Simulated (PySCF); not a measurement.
## Electronic structure of C₄H₅GaO₂S (SMILES O=CC1=CC=[O+][GaH2-][S]1) in real space

```yaml
atoms:
  - { symbol: O, position_ang: [3.3051, -0.7514, -0.0143] }
  - { symbol: C, position_ang: [2.4884, 0.0197, -0.4215] }
  - { symbol: C, position_ang: [1.0237, -0.0559, -0.1328] }
  - { symbol: C, position_ang: [0.2166, 0.9247, -0.7006] }
  - { symbol: C, position_ang: [-1.1608, 1.0386, -0.5613] }
  - { symbol: O, position_ang: [-1.9088, 0.2676, 0.1105] }
  - { symbol: Ga, position_ang: [-1.7571, -1.2693, 1.1996] }
  - { symbol: S, position_ang: [0.6112, -1.3638, 0.8615] }
  - { symbol: H, position_ang: [2.7618, 0.8782, -1.0653] }
  - { symbol: H, position_ang: [0.7067, 1.6704, -1.3111] }
  - { symbol: H, position_ang: [-1.6548, 1.8707, -1.0773] }
  - { symbol: H, position_ang: [-2.1293, -0.8284, 2.6325] }
  - { symbol: H, position_ang: [-2.5072, -2.4005, 0.4623] }
```

Geometry: GFN2-xTB.

These are results of PBE0/def2-SVPD, SCF density, gas phase (PySCF), not measurements.

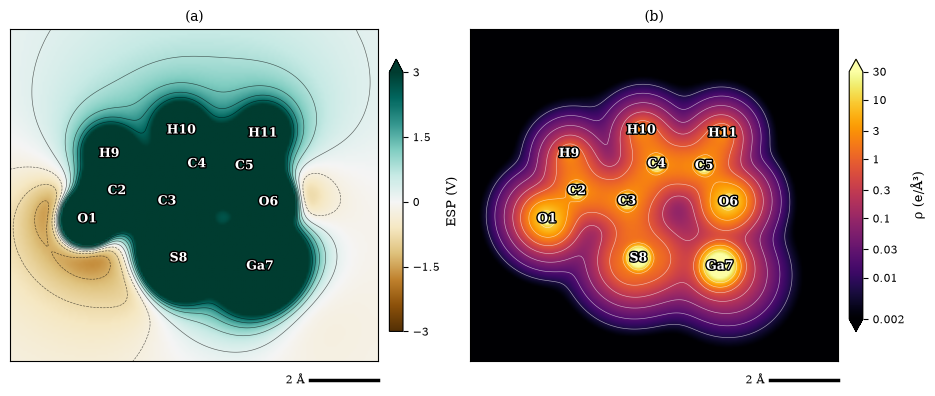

Figure 1. (a) electrostatic potential; (b) electron density on the plane of atoms O6, C5 and H11.

**What do the fields say about this system?**

- Atoms in the plane: O, C, Ga, S and H.
- C–O (1.19 Å): the density is about 3.4 e/Å³ at the midpoint.
- C–C (1.39 Å): ρ is about 2.1 e/Å³ halfway.
- C–S (1.69 Å): ρ is about 1.5 e/Å³ halfway.
- Ga–O (1.89 Å): ρ is about 0.64 e/Å³ halfway.
- Ga–S (2.39 Å): ρ is about 0.49 e/Å³ halfway, with its minimum of 0.44 e/Å³ about 1.0 Å from Ga.
- In this plane, outside the dense part of the molecule, the potential is most negative (−1.7 V) near O1.

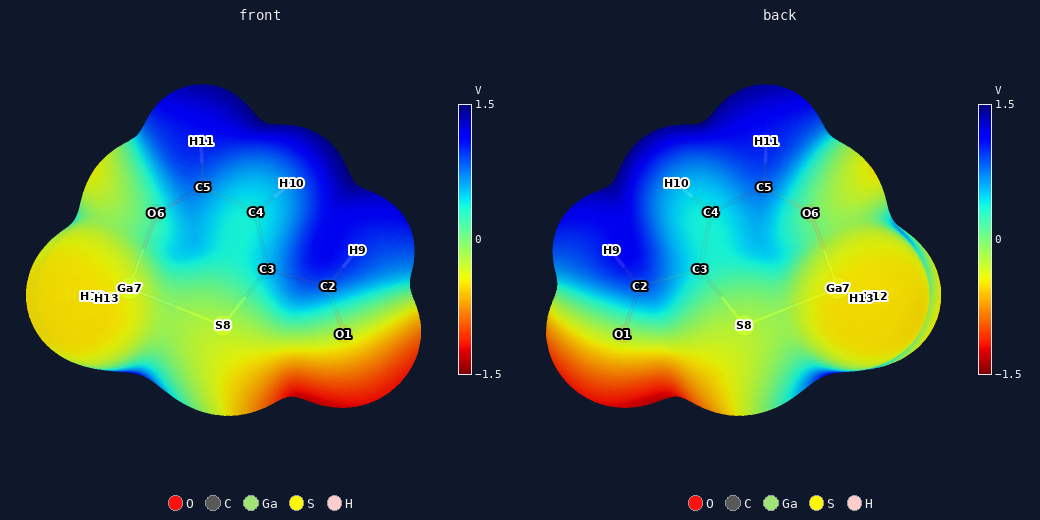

Figure 2. The molecular electrostatic potential painted on the density surface at 0.001 e/bohr³, seen from the front and from behind; the colour scale runs from red (negative) to blue (positive).

**Where is the surface potential most negative and most positive?**

The most negative region (about −1.3 V) lies over O1, the most positive (about +1.5 V) over the C and H atoms. O1 is a likely acceptor of a hydrogen bond.

**How polar is the molecule by this calculation?**

Its dipole moment is 4.36 D.

The TDDFT PBE0/def2-SVPD run behind this (13 atoms in its input) took 97 s on one thread of Arm Neoverse N1, with a peak memory of 0.94 GiB. The host was shared with other jobs, which can slow a run.
